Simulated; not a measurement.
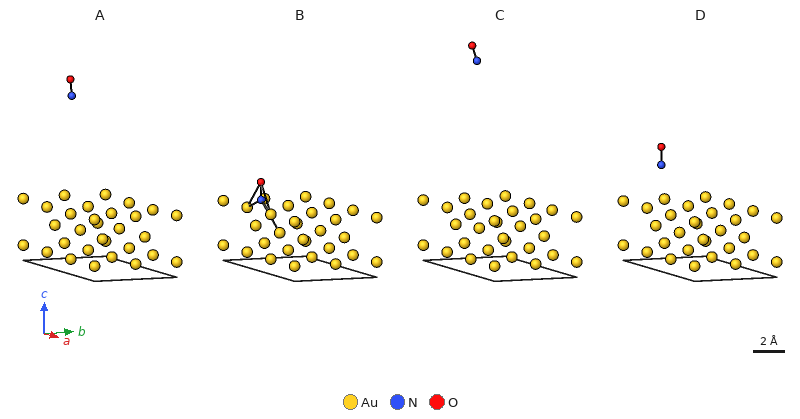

First-principles dynamics of NO on Au(110) (20 atoms in the cell), 495 fs long. 4 frames in shuffled order; frame D is the first. Style: ball-and-stick. Shown: the simulation cell, with the vacuum cut short, slightly off an axis. Atoms are followed out of the cell. Bonds to atoms that aren't drawn are left out.

The calculation used DFT PBE, scalar-relativistic, plane waves, PAW. Settings: plane-wave cutoff 420 eV; k-point mesh 1 × 3 × 1; Fermi-Dirac smearing 0.15 eV; 6 atoms held fixed; constant energy (NVE); time step 1.5 fs; at the start 2 atoms move with typed velocities and the others are at rest.

> Put the frames in order of time.

D, B, A, C, at 0 fs, 70 fs, 398 fs, 495 fs; the root-mean-square distance from the start grows as 0.00, 0.87, 1.71, 2.57 Å. In the second half of the run the atoms are, in the root-mean-square, this far from where they began (common drift taken out): N 4.31 Å, O 4.22 Å, Au 0.14 Å. Against the typical shortest distance between atoms in the first frame, about 2.9 Å, the N and O atoms wander away from their sites and keep going, while the Au atoms only vibrate. 2 of the 14 free atoms end more than three quarters of that spacing from the start.

Limits of the set-up: the cell has an odd number of electrons but was run without spin polarisation; the k-point mesh may be coarse for a cell with partly filled bands; the periodic images lie only 5.8 Å apart, so the values are limited by the cell's size.

The PBE dynamics run behind this (20 atoms in its input) took 40 min of wall time on 4 threads of Intel Xeon Platinum 8488C (Sapphire Rapids), with a peak memory of 2.4 GiB. Command: `dft run input.yaml --threads 4 --pin off --max-ram 10240MiB --backend cpu --events-out ev --progress --plain --runs-dir out`. The host was shared with other jobs. The program was a development build.
